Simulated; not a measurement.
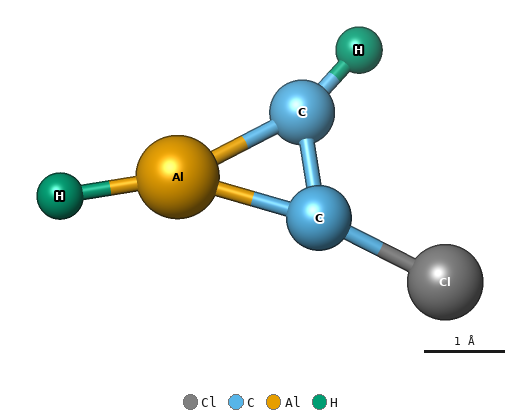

Fig. 1: The input geometry (ball-and-stick view, seen at a tilt). Sticks mark near contacts.

**Molecular dynamics, with input and output: C2H2AlCl (part 1 of 3)**

System: C2H2AlCl.
Method: UKS B3LYP/STO-3G.

One setting was made poor on purpose. It belongs to a series of runs on one base structure; here: dynamics from the last frame of an earlier run.

The input:
```yaml
crystal:
  periodic: [false, false, false]
  atoms:
    - { symbol: Cl, position_ang: [-0.666903, -2.473464, 0.091877] }
    - { symbol: C, position_ang: [-0.477922, -0.682571, 0.125568] }
    - { symbol: C, position_ang: [0.858521, -0.085324, 0.105514] }
    - { symbol: Al, position_ang: [-0.478361, 1.147061, -0.216814] }
    - { symbol: H, position_ang: [1.881374, -0.516501, 0.303923] }
    - { symbol: H, position_ang: [-1.119866, 2.448541, -0.626371] }
magnetization:
  spin_polarized: true
basis:
  gaussian: { orbitals: STO-3G }
hamiltonian:
  xc: b3lyp
md:
  timestep: 3.0
  n_steps: 100
  ensemble: nvt_langevin
  temperature: 2000.0
  initial_velocities: maxwell_boltzmann
  seed: 49845
  friction: 0.05
```

Hardware: 1 thread of an Arm (aarch64) CPU, shared host.

Launch command:
```bash
dft run input.yaml --threads 1 --pin off --max-ram 2048MiB --backend cpu --events-out ev --progress --plain --runs-dir out
```

Log:
```
Engine: dft, aarch64-unknown-linux-gnu
Functional definition: B3LYP
  parameter a0 = 0.2
  parameter ax = 0.72
  parameter ac = 0.81
  exchange = (1 - a0 - ax)*slater_x + ax*b88_x + a0*exact_x
  correlation = (1 - ac)*vwn_rpa_c + ac*lyp_c
400 factors; integrals over basis functions are off by at most 1.5e-5 eV
mean field evaluation 1: about -20979.7222 eV, gradient 1.7e1 eV
mean field evaluation 2: about -20978.3179 eV, gradient 2.3e1 eV
mean field evaluation 4: about -20981.9367 eV, gradient 2.0e0 eV
mean field evaluation 8: about -20981.9074 eV, gradient 1.7e-2 eV
mean field -20981.90744941 eV, -771.0708767180 hartree, gradient 4.9e-6 eV, S^2 0.000000; 0 other end points of the search recorded, 0 dependent functions left out
the calculation of the forces begins
reference -20981.90762627 eV, -771.0708832175 hartree; 22, 22 occupied and 8, 8 virtual orbitals, 400 factors
md step     0: t =     0.00 fs  T =  1666.7 K  F+E_penalty+E_count = -20981.90744941 eV  E_kin = 1.292600 eV  (25 SCF iters)
these checks for a lower state are left out or cut short: starts, cluster_reference, orbital_swaps, neighbouring_geometries, increment
400 factors; integrals over basis functions are off by at most 2.3e-5 eV
mean field evaluation 16: about -20981.9143 eV, gradient 7.7e-2 eV
mean field -20981.85670182 eV, -771.0690117785 hartree, gradient 1.8e-5 eV, S^2 0.000000; 0 other end points of the search recorded, 0 dependent functions left out
the calculation of the forces begins
reference -20981.85687664 eV, -771.0690182032 hartree; 22, 22 occupied and 8, 8 virtual orbitals, 400 factors
md step     1: t =     3.00 fs  T =  1260.8 K  F+E_penalty+E_count = -20981.85670182 eV  E_kin = 0.977801 eV  (27 SCF iters)
[... from here on the SCF iterations and repeated set-up lines of each step are left out, up to the last step ...]
md step     2: t =     6.00 fs  T =  1782.6 K  F+E_penalty+E_count = -20981.73983524 eV  E_kin = 1.382543 eV  (27 SCF iters)
md step     3: t =     9.00 fs  T =  1435.8 K  F+E_penalty+E_count = -20980.78018014 eV  E_kin = 1.113557 eV  (27 SCF iters)
md step     4: t =    12.00 fs  T =  2651.0 K  F+E_penalty+E_count = -20981.96388806 eV  E_kin = 2.056004 eV  (28 SCF iters)
md step     5: t =    15.00 fs  T =  1871.4 K  F+E_penalty+E_count = -20981.79859629 eV  E_kin = 1.451382 eV  (28 SCF iters)
md step     6: t =    18.00 fs  T =  1114.2 K  F+E_penalty+E_count = -20981.29045444 eV  E_kin = 0.864165 eV  (30 SCF iters)
md step     7: t =    21.00 fs  T =  1279.4 K  F+E_penalty+E_count = -20981.58289804 eV  E_kin = 0.992286 eV  (30 SCF iters)
md step     8: t =    24.00 fs  T =  1443.2 K  F+E_penalty+E_count = -20981.37608713 eV  E_kin = 1.119300 eV  (29 SCF iters)
md step     9: t =    27.00 fs  T =  1704.1 K  F+E_penalty+E_count = -20980.69198056 eV  E_kin = 1.321647 eV  (27 SCF iters)
md step    10: t =    30.00 fs  T =  3328.8 K  F+E_penalty+E_count = -20981.22282193 eV  E_kin = 2.581706 eV  (29 SCF iters)
md step    11: t =    33.00 fs  T =  3668.0 K  F+E_penalty+E_count = -20980.29595580 eV  E_kin = 2.844731 eV  (29 SCF iters)
md step    12: t =    36.00 fs  T =  6526.2 K  F+E_penalty+E_count = -20977.59588383 eV  E_kin = 5.061435 eV  (132 SCF iters)
md step    13: t =    39.00 fs  T =  3132.9 K  F+E_penalty+E_count = -20976.46143771 eV  E_kin = 2.429727 eV  (37 SCF iters)
md step    14: t =    42.00 fs  T =  2707.7 K  F+E_penalty+E_count = -20976.08751944 eV  E_kin = 2.099987 eV  (31 SCF iters)
md step    15: t =    45.00 fs  T =  2522.1 K  F+E_penalty+E_count = -20976.18693977 eV  E_kin = 1.956002 eV  (82 SCF iters)
md step    16: t =    48.00 fs  T =  3037.4 K  F+E_penalty+E_count = -20975.99028559 eV  E_kin = 2.355671 eV  (33 SCF iters)
md step    17: t =    51.00 fs  T =  4101.7 K  F+E_penalty+E_count = -20975.64822323 eV  E_kin = 3.181146 eV  (37 SCF iters)
md step    18: t =    54.00 fs  T =  2522.3 K  F+E_penalty+E_count = -20975.29904123 eV  E_kin = 1.956227 eV  (40 SCF iters)
md step    19: t =    57.00 fs  T =  1757.9 K  F+E_penalty+E_count = -20974.97030586 eV  E_kin = 1.363376 eV  (44 SCF iters)
md step    20: t =    60.00 fs  T =  1213.4 K  F+E_penalty+E_count = -20974.64271689 eV  E_kin = 0.941048 eV  (47 SCF iters)
md step    21: t =    63.00 fs  T =   997.2 K  F+E_penalty+E_count = -20974.55275281 eV  E_kin = 0.773388 eV  (66 SCF iters)
md step    22: t =    66.00 fs  T =  1080.7 K  F+E_penalty+E_count = -20974.57841768 eV  E_kin = 0.838114 eV  (66 SCF iters)
md step    23: t =    69.00 fs  T =  1564.7 K  F+E_penalty+E_count = -20974.62666423 eV  E_kin = 1.213495 eV  (44 SCF iters)
md step    24: t =    72.00 fs  T =  2325.8 K  F+E_penalty+E_count = -20974.92519758 eV  E_kin = 1.803770 eV  (43 SCF iters)
md step    25: t =    75.00 fs  T =  1683.8 K  F+E_penalty+E_count = -20975.06578340 eV  E_kin = 1.305875 eV  (39 SCF iters)
md step    26: t =    78.00 fs  T =  2450.7 K  F+E_penalty+E_count = -20975.22042847 eV  E_kin = 1.900651 eV  (37 SCF iters)
md step    27: t =    81.00 fs  T =  1783.7 K  F+E_penalty+E_count = -20975.36473409 eV  E_kin = 1.383395 eV  (34 SCF iters)
md step    28: t =    84.00 fs  T =  1384.7 K  F+E_penalty+E_count = -20975.53708237 eV  E_kin = 1.073898 eV  (33 SCF iters)
md step    29: t =    87.00 fs  T =  1799.6 K  F+E_penalty+E_count = -20975.52577276 eV  E_kin = 1.395700 eV  (31 SCF iters)
md step    30: t =    90.00 fs  T =  2013.2 K  F+E_penalty+E_count = -20975.66861150 eV  E_kin = 1.561391 eV  (31 SCF iters)
md step    31: t =    93.00 fs  T =  1677.8 K  F+E_penalty+E_count = -20975.93140848 eV  E_kin = 1.301215 eV  (31 SCF iters)
md step    32: t =    96.00 fs  T =  2330.7 K  F+E_penalty+E_count = -20975.95153571 eV  E_kin = 1.807608 eV  (32 SCF iters)
md step    33: t =    99.00 fs  T =  1663.9 K  F+E_penalty+E_count = -20975.84686325 eV  E_kin = 1.290467 eV  (33 SCF iters)
md step    34: t =   102.00 fs  T =  1459.6 K  F+E_penalty+E_count = -20975.54823484 eV  E_kin = 1.132025 eV  (34 SCF iters)
md step    35: t =   105.00 fs  T =  1551.9 K  F+E_penalty+E_count = -20975.28600929 eV  E_kin = 1.203576 eV  (38 SCF iters)
md step    36: t =   108.00 fs  T =  1900.8 K  F+E_penalty+E_count = -20974.99554727 eV  E_kin = 1.474164 eV  (40 SCF iters)
md step    37: t =   111.00 fs  T =  1617.8 K  F+E_penalty+E_count = -20974.67612380 eV  E_kin = 1.254666 eV  (41 SCF iters)
md step    38: t =   114.00 fs  T =  1410.1 K  F+E_penalty+E_count = -20974.32324838 eV  E_kin = 1.093628 eV  (43 SCF iters)
md step    39: t =   117.00 fs  T =  1380.0 K  F+E_penalty+E_count = -20974.28091819 eV  E_kin = 1.070249 eV  (48 SCF iters)
md step    40: t =   120.00 fs  T =  1710.1 K  F+E_penalty+E_count = -20973.91203796 eV  E_kin = 1.326305 eV  (48 SCF iters)
md step    41: t =   123.00 fs  T =  2149.1 K  F+E_penalty+E_count = -20974.39528892 eV  E_kin = 1.666725 eV  (45 SCF iters)
md step    42: t =   126.00 fs  T =  1505.3 K  F+E_penalty+E_count = -20974.45634862 eV  E_kin = 1.167464 eV  (40 SCF iters)
md step    43: t =   129.00 fs  T =  2423.5 K  F+E_penalty+E_count = -20974.79824566 eV  E_kin = 1.879553 eV  (38 SCF iters)
md step    44: t =   132.00 fs  T =  2825.8 K  F+E_penalty+E_count = -20975.12622110 eV  E_kin = 2.191581 eV  (39 SCF iters)
md step    45: t =   135.00 fs  T =  2646.0 K  F+E_penalty+E_count = -20975.18532929 eV  E_kin = 2.052098 eV  (38 SCF iters)
md step    46: t =   138.00 fs  T =  2817.6 K  F+E_penalty+E_count = -20975.40743876 eV  E_kin = 2.185204 eV  (42 SCF iters)
md step    47: t =   141.00 fs  T =  2120.9 K  F+E_penalty+E_count = -20975.29431905 eV  E_kin = 1.644877 eV  (34 SCF iters)
md step    48: t =   144.00 fs  T =  1425.5 K  F+E_penalty+E_count = -20975.48272798 eV  E_kin = 1.105590 eV  (33 SCF iters)
md step    49: t =   147.00 fs  T =   833.5 K  F+E_penalty+E_count = -20975.37090095 eV  E_kin = 0.646462 eV  (34 SCF iters)
md step    50: t =   150.00 fs  T =   944.1 K  F+E_penalty+E_count = -20975.43325413 eV  E_kin = 0.732225 eV  (34 SCF iters)
md step    51: t =   153.00 fs  T =   864.1 K  F+E_penalty+E_count = -20975.28388582 eV  E_kin = 0.670172 eV  (32 SCF iters)
md step    52: t =   156.00 fs  T =  1198.5 K  F+E_penalty+E_count = -20975.49332528 eV  E_kin = 0.929515 eV  (32 SCF iters)
md step    53: t =   159.00 fs  T =  1599.1 K  F+E_penalty+E_count = -20975.42613899 eV  E_kin = 1.240216 eV  (35 SCF iters)
md step    54: t =   162.00 fs  T =  1385.5 K  F+E_penalty+E_count = -20975.39433317 eV  E_kin = 1.074573 eV  (33 SCF iters)
md step    55: t =   165.00 fs  T =  1719.9 K  F+E_penalty+E_count = -20975.64180678 eV  E_kin = 1.333850 eV  (34 SCF iters)
md step    56: t =   168.00 fs  T =  1296.5 K  F+E_penalty+E_count = -20975.52677656 eV  E_kin = 1.005501 eV  (32 SCF iters)
md step    57: t =   171.00 fs  T =   942.7 K  F+E_penalty+E_count = -20975.55031415 eV  E_kin = 0.731087 eV  (31 SCF iters)
md step    58: t =   174.00 fs  T =   782.6 K  F+E_penalty+E_count = -20975.59693281 eV  E_kin = 0.606949 eV  (72 SCF iters)
md step    59: t =   177.00 fs  T =   833.8 K  F+E_penalty+E_count = -20975.30526058 eV  E_kin = 0.646687 eV  (36 SCF iters)
md step    60: t =   180.00 fs  T =   966.4 K  F+E_penalty+E_count = -20975.08873250 eV  E_kin = 0.749479 eV  (37 SCF iters)
md step    61: t =   183.00 fs  T =  1397.7 K  F+E_penalty+E_count = -20975.28732726 eV  E_kin = 1.083966 eV  (34 SCF iters)
md step    62: t =   186.00 fs  T =   751.1 K  F+E_penalty+E_count = -20975.31643329 eV  E_kin = 0.582531 eV  (35 SCF iters)
md step    63: t =   189.00 fs  T =  1418.0 K  F+E_penalty+E_count = -20975.27664768 eV  E_kin = 1.099757 eV  (33 SCF iters)
md step    64: t =   192.00 fs  T =  1505.7 K  F+E_penalty+E_count = -20975.39324388 eV  E_kin = 1.167727 eV  (32 SCF iters)
md step    65: t =   195.00 fs  T =  1472.7 K  F+E_penalty+E_count = -20975.42719159 eV  E_kin = 1.142161 eV  (34 SCF iters)
md step    66: t =   198.00 fs  T =  2050.4 K  F+E_penalty+E_count = -20975.57061405 eV  E_kin = 1.590211 eV  (34 SCF iters)
md step    67: t =   201.00 fs  T =  2445.2 K  F+E_penalty+E_count = -20975.51193187 eV  E_kin = 1.896369 eV  (31 SCF iters)
md step    68: t =   204.00 fs  T =  2520.3 K  F+E_penalty+E_count = -20975.65844832 eV  E_kin = 1.954676 eV  (31 SCF iters)
md step    69: t =   207.00 fs  T =  2695.2 K  F+E_penalty+E_count = -20975.42674650 eV  E_kin = 2.090300 eV  (32 SCF iters)
md step    70: t =   210.00 fs  T =  2507.5 K  F+E_penalty+E_count = -20975.37019128 eV  E_kin = 1.944732 eV  (34 SCF iters)
md step    71: t =   213.00 fs  T =  2087.8 K  F+E_penalty+E_count = -20975.33908828 eV  E_kin = 1.619250 eV  (39 SCF iters)
md step    72: t =   216.00 fs  T =  2726.1 K  F+E_penalty+E_count = -20975.37158265 eV  E_kin = 2.114272 eV  (32 SCF iters)
md step    73: t =   219.00 fs  T =  2911.9 K  F+E_penalty+E_count = -20975.49507591 eV  E_kin = 2.258322 eV  (32 SCF iters)
md step    74: t =   222.00 fs  T =  2880.4 K  F+E_penalty+E_count = -20975.43752641 eV  E_kin = 2.233893 eV  (34 SCF iters)
md step    75: t =   225.00 fs  T =  3386.7 K  F+E_penalty+E_count = -20975.67688667 eV  E_kin = 2.626601 eV  (35 SCF iters)
md step    76: t =   228.00 fs  T =  3378.3 K  F+E_penalty+E_count = -20975.99115689 eV  E_kin = 2.620102 eV  (42 SCF iters)
md step    77: t =   231.00 fs  T =  1979.3 K  F+E_penalty+E_count = -20975.91015294 eV  E_kin = 1.535049 eV  (34 SCF iters)
md step    78: t =   234.00 fs  T =  2192.4 K  F+E_penalty+E_count = -20975.60952773 eV  E_kin = 1.700353 eV  (34 SCF iters)
md step    79: t =   237.00 fs  T =  1853.5 K  F+E_penalty+E_count = -20975.44062683 eV  E_kin = 1.437467 eV  (32 SCF iters)
md step    80: t =   240.00 fs  T =  1904.3 K  F+E_penalty+E_count = -20975.78564047 eV  E_kin = 1.476931 eV  (34 SCF iters)
md step    81: t =   243.00 fs  T =  1839.4 K  F+E_penalty+E_count = -20975.51728844 eV  E_kin = 1.426565 eV  (32 SCF iters)
md step    82: t =   246.00 fs  T =  1801.1 K  F+E_penalty+E_count = -20975.97273624 eV  E_kin = 1.396859 eV  (33 SCF iters)
md step    83: t =   249.00 fs  T =  2014.2 K  F+E_penalty+E_count = -20975.94135242 eV  E_kin = 1.562116 eV  (32 SCF iters)
md step    84: t =   252.00 fs  T =  2377.3 K  F+E_penalty+E_count = -20976.26069556 eV  E_kin = 1.843737 eV  (33 SCF iters)
md step    85: t =   255.00 fs  T =  2090.3 K  F+E_penalty+E_count = -20975.99919298 eV  E_kin = 1.621187 eV  (35 SCF iters)
md step    86: t =   258.00 fs  T =  2038.8 K  F+E_penalty+E_count = -20976.02787291 eV  E_kin = 1.581202 eV  (34 SCF iters)
md step    87: t =   261.00 fs  T =  1402.2 K  F+E_penalty+E_count = -20975.89551936 eV  E_kin = 1.087471 eV  (33 SCF iters)
md step    88: t =   264.00 fs  T =  1148.4 K  F+E_penalty+E_count = -20975.80663674 eV  E_kin = 0.890617 eV  (33 SCF iters)
md step    89: t =   267.00 fs  T =  1705.8 K  F+E_penalty+E_count = -20976.05529924 eV  E_kin = 1.322967 eV  (34 SCF iters)
md step    90: t =   270.00 fs  T =  1481.5 K  F+E_penalty+E_count = -20976.25449543 eV  E_kin = 1.148981 eV  (34 SCF iters)
md step    91: t =   273.00 fs  T =  1603.0 K  F+E_penalty+E_count = -20976.27817077 eV  E_kin = 1.243227 eV  (32 SCF iters)
md step    92: t =   276.00 fs  T =  1962.3 K  F+E_penalty+E_count = -20976.25128774 eV  E_kin = 1.521869 eV  (33 SCF iters)
md step    93: t =   279.00 fs  T =  2823.8 K  F+E_penalty+E_count = -20975.62871976 eV  E_kin = 2.190040 eV  (34 SCF iters)
md step    94: t =   282.00 fs  T =  2659.4 K  F+E_penalty+E_count = -20975.43762709 eV  E_kin = 2.062502 eV  (35 SCF iters)
md step    95: t =   285.00 fs  T =  2568.8 K  F+E_penalty+E_count = -20975.04392134 eV  E_kin = 1.992291 eV  (33 SCF iters)
md step    96: t =   288.00 fs  T =  2468.9 K  F+E_penalty+E_count = -20975.01090383 eV  E_kin = 1.914766 eV  (30 SCF iters)
md step    97: t =   291.00 fs  T =  2127.0 K  F+E_penalty+E_count = -20976.05298114 eV  E_kin = 1.649604 eV  (34 SCF iters)
md step    98: t =   294.00 fs  T =  2258.8 K  F+E_penalty+E_count = -20976.07849804 eV  E_kin = 1.751826 eV  (34 SCF iters)
md step    99: t =   297.00 fs  T =  3055.2 K  F+E_penalty+E_count = -20976.37305359 eV  E_kin = 2.369492 eV  (33 SCF iters)
these checks for a lower state are left out or cut short: starts, cluster_reference, orbital_swaps, neighbouring_geometries, increment
401 factors; integrals over basis functions are off by at most 2.7e-5 eV
mean field -20975.71188124 eV, -770.8431937874 hartree, gradient 2.5e-5 eV, S^2 1.013720; 0 other end points of the search recorded, 0 dependent functions left out
the calculation of the forces begins
reference -20975.71210549 eV, -770.8432020284 hartree; 22, 22 occupied and 8, 8 virtual orbitals, 401 factors
401 factors; integrals over basis functions are off by at most 2.7e-5 eV
mean field evaluation 832: about -20960.7865 eV, gradient 8.8e0 eV
mean field evaluation 864: about -20975.7119 eV, gradient 2.0e-5 eV
mean field -20975.71188124 eV, -770.8431937874 hartree, gradient 2.5e-5 eV, S^2 1.013720; 3 other end points of the search recorded, 0 dependent functions left out
the calculation of the forces begins
reference -20975.71210549 eV, -770.8432020284 hartree; 22, 22 occupied and 8, 8 virtual orbitals, 401 factors
md step   100: t =   300.00 fs  T =  1925.0 K  F+E_penalty+E_count = -20975.71188124 eV  E_kin = 1.492927 eV  (82 SCF iters)
```

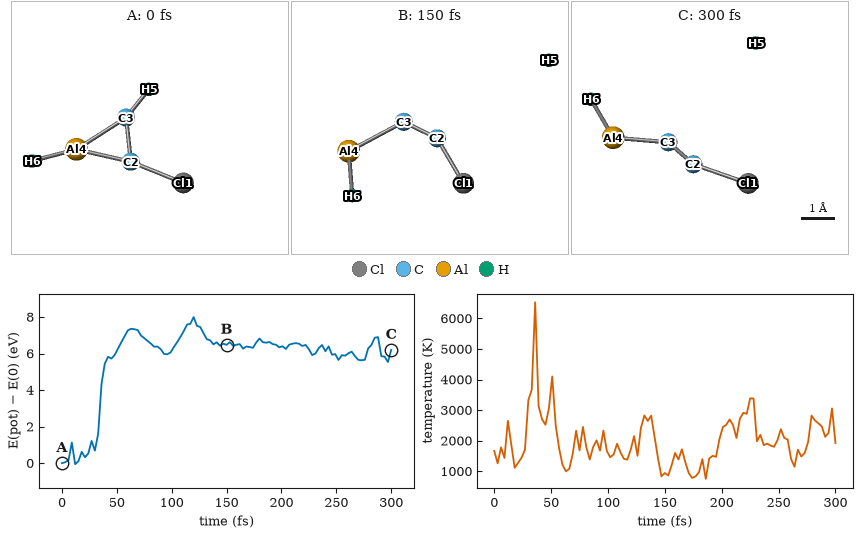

Fig. 2: Frames of the molecular dynamics (ball-and-stick, seen at a tilt) above the curves, on which the letters mark them. The trajectory kept here has 101 frames over 300 fs. The temperature starts at 1667 K, ranges from 751 to 6526 K and averages 1921 K over the second half. The potential energy ends 6.196 eV above its first value. After an unweighted best fit of the last frame on the first, the root-mean-square displacement is 1.43 Å, and H5 has moved furthest (2.69 Å).

```
Total energy: -20975.71210549 eV, -770.8432020284 hartree
Atom 0 at     0.103478    -3.361032    -0.238877 Å, force    -0.668623     2.520750     0.500840 eV/Å
Atom 1 at    -0.400427    -1.579011     0.053191 Å, force     1.272757    -5.243091    -0.337335 eV/Å
Atom 2 at    -0.607249    -0.427965    -0.303605 Å, force     0.914513    -1.120704    -1.739641 eV/Å
Atom 3 at    -1.229111     1.015883     0.419328 Å, force    -1.508771     5.730331     0.605751 eV/Å
Atom 4 at     4.814329    -1.476977    -0.160398 Å, force     0.000162     0.000033    -0.000005 eV/Å
Atom 5 at    -1.213707     2.461053    -0.389581 Å, force    -0.010038    -1.887319     0.970389 eV/Å
Dipole moment:    -0.277719     0.499431     0.377136 e Å
```

Trajectory as extended XYZ (Å, eV, eV/Å), 67 of the 101 frames kept, from step=0 to step=100:
```
6
Properties=species:S:1:pos:R:3:forces:R:3 step=0 time_fs=0.0 energy=-20981.90745 temperature=1666.7
Cl   -0.6669   -2.4735    0.0919   -0.6491  -0.7651   0.2825
C    -0.4779   -0.6826    0.1256    4.4012   2.6286  -0.8856
C     0.8585   -0.0853    0.1055   -3.3329  -0.6119   0.6963
Al   -0.4784    1.1471   -0.2168    0.3749  -1.2096   0.1857
H     1.8814   -0.5165    0.3039   -0.8916   0.2201  -0.4425
H    -1.1199    2.4485   -0.6264    0.0974  -0.2621   0.1636
6
Properties=species:S:1:pos:R:3:forces:R:3 step=2 time_fs=6.0 energy=-20981.73984 temperature=1782.6
Cl   -0.7169   -2.5010    0.0320   -0.1068   0.7667   0.2739
C    -0.3998   -0.6432    0.1119   -1.8421  -2.4125  -0.4495
C     0.7987   -0.0817    0.0814   -0.8616   1.9557   0.4134
Al   -0.4538    1.1333   -0.1393   -1.0711   0.5955  -0.3470
H     1.7782   -0.2976    0.1396    4.4115  -1.7923   0.1851
H    -0.8908    2.3892   -0.7216   -0.5298   0.8869  -0.0760
```

Run time: the B3LYP/STO-3G dynamics run behind this (6 atoms in its input) took 2.7 min of wall time on one thread (processor not recorded). The program was a development build.
